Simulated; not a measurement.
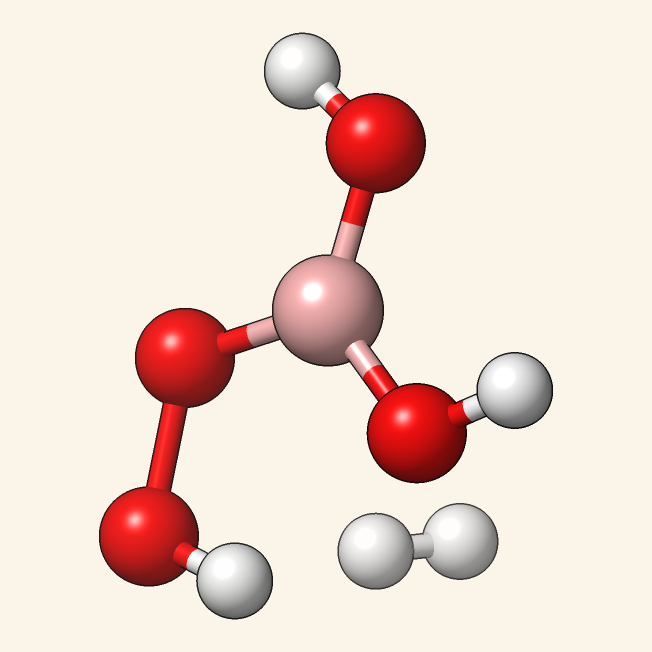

A ball-and-stick model of a molecule. Colours: boron pink, hydrogen white, oxygen red.

Computed geometry: PBE0-D4/def2-TZVP optimisation. No frequency run is at hand to confirm it as a minimum.

What does the picture show?

Formula BH5O4. Judged by distances it falls into 2 fragments: BH3O4, H2. The point group is C1. Coordination: 1 B trigonal planar; 4 O bent.

Time and hardware: the PBE0-D4/def2-TZVP run behind this (10 atoms in its input) needed 53 s of wall time on 4 threads (processor not recorded). The program was a development build.
